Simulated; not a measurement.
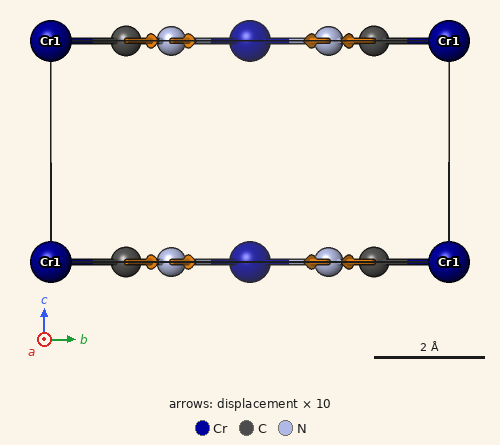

A relaxation of solid CrC₂N₂ (a generated structure, set up in P4/mmm) (coarse preliminary run). The starting structure is drawn; orange arrows show the displacements (the part carried along by the change of the cell is left out), 10 times their true length.

Style: ball-and-stick. Shown: the cell of the calculation, along the a axis.

Method: DFT PBE, scalar-relativistic, plane waves, PAW.

The input:
```yaml
crystal:
  lattice:
    - [7.26622928, 0.0, 0.0]
    - [0.0, 7.26622928, 0.0]
    - [0.0, 0.0, 4.03523996]
  atoms:
    - { symbol: Cr, position: [0.0, 0.0, 0.0], spin: 3.0 }
    - { symbol: Cr, position: [0.5, 0.5, 0.0], spin: 3.0 }
    - { symbol: C, position: [0.18859478, 0.81140522, 0.0] }
    - { symbol: C, position: [0.81140522, 0.18859478, 0.0] }
    - { symbol: C, position: [0.18859478, 0.18859478, 0.0] }
    - { symbol: C, position: [0.81140522, 0.81140522, 0.0] }
    - { symbol: "N", position: [0.30245232, 0.69754768, 0.0] }
    - { symbol: "N", position: [0.69754768, 0.30245232, 0.0] }
    - { symbol: "N", position: [0.30245232, 0.30245232, 0.0] }
    - { symbol: "N", position: [0.69754768, 0.69754768, 0.0] }
basis:
  ecutwfc: 420
kpoints:
  mp_grid: { grid: [4, 4, 4] }
hamiltonian:
  xc: pbe
scf:
  occupations: { method: gaussian, width: 0.1 }
  lower_state_search: "off"
output:
  forces: true
  stress: true
  eigenvalues: true
  populations: true
magnetization:
  spin_polarized: true
relax:
  adjacent_minimum: "off"
  f_tol: 0.04
  max_steps: 70
  cell: { stress_tol: 0.4 }
```

Launched with:
```bash
dft run input.yaml --threads 1 --pin off --max-ram 2560MiB --backend cpu --events-out ev --progress --plain --runs-dir out
```

### Describe the change and its energy.

Over 3 accepted moves (4 points after the start) the energy falls by 0.410 eV per cell of the calculation. Largest force component: 1.1 eV/Å at the start, 0.013 eV/Å at the end. Pressure: 2.77 GPa at the start and 0.21 GPa at the end. At 1 point the geometry stayed and the basis and grid were re-selected for the new cell (energy shift of 27.5 meV per cell of the calculation at most each time). The largest moves relative to the cell, 0.089 Å, are those of C3, C4, C5 and C6. C5 goes along [1 1 0]. By element the largest moves are C 0.089 Å, N 0.068 Å. Cr stays in place. Cell: a = b 7.266 → 7.386 Å (+1.6 %), c 4.035 → 4.123 Å (+2.2 %). Volume +5.6 %. Among the contacts that change: Cr1–C3 1.938 → 2.059 Å, Cr2–N10 2.030 → 1.995 Å. The space group stays P4/mmm (No. 123).

Limits of the set-up: layers or molecules are held without a dispersion correction, so their spacing is unreliable.

Run time: the PBE cell relaxation behind this (10 atoms in its input) took 1.9 min of wall time on one thread of Intel Xeon Platinum 8375C (Ice Lake), with a peak memory of 0.71 GiB. The host was shared, so the time is rough. The program was a development build.
